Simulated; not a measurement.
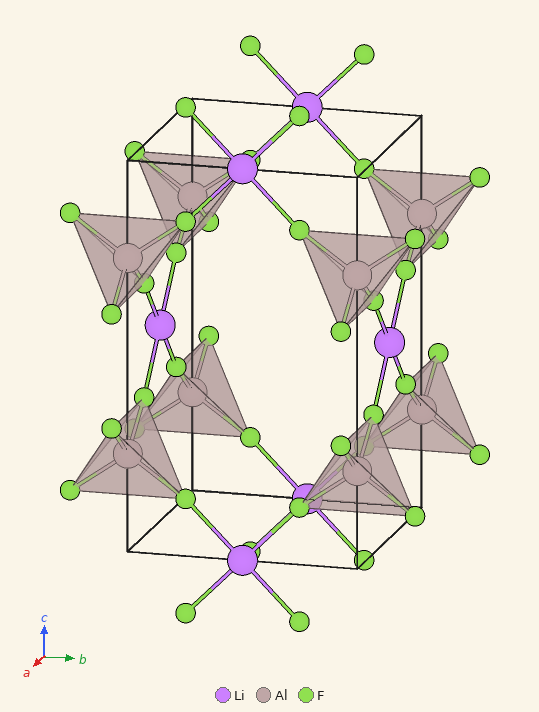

Shown here is a polyhedral view of the crystal, taken slightly off an axis. The lines enclose the conventional unit cell; boundary atoms appear with their images. A few atoms beyond the faces are included.

LiAlF4, space group P4_2/mmc (No. 131), a = 5.502 Å, b = 5.502 Å, c = 9.382 Å, α = 90.00°, β = 90.00°, γ = 90.00°. The structure comes from a structure type filled with these elements by a generator (whether the compound takes this form wasn't checked). Earlier steps of the study may have refined or changed the cell and positions. The program was used for an electronic-structure calculation on it.

This one geometry was computed with an electronic-structure code (DFT, plane waves, PAW) at three levels of theory: r2SCAN, PBE and LDA.

### Which level gives the highest pressure at this volume, and what does that say about its equilibrium volume?

Highest: PBE (0.0 GPa), which points to the largest equilibrium volume. Lowest, with the smallest volume: LDA (-2.6 GPa). Levels within 0.5 GPa of each other can't be told apart.

### How does the band gap change with the level of theory?

PBE: a gap of 6.66 eV, indirect; LDA: a gap of 6.71 eV, indirect; r2SCAN: a gap of 7.62 eV, indirect.

### Collect the results in a table.

| level | cutoff (eV) | k-mesh of the run's cell | gap (eV) | pressure (GPa) |
| --- | --- | --- | --- | --- |
| r2SCAN | 500 | 4×4×4 | 7.62 | -1.5 |
| PBE | 420 | 4×4×4 | 6.66 | 0.0 |
| LDA | 420 | 4×4×4 | 6.71 | -2.6 |

Gaps are taken on the k-mesh, the band path or extra points of each run.

Wall time of the runs with 12 atoms in the input: LDA single point, 24 s; PBE single point, 24 s; r2SCAN single point, 48 s. They ran on 4 threads of Arm Neoverse V1. Launch command: `dft run input.yaml --threads 4 --pin off --max-ram 8192MiB --backend cpu --events-out ev --progress --plain --runs-dir out`. This isn't a like-for-like benchmark. The hosts were shared with other jobs. The program was a development build.
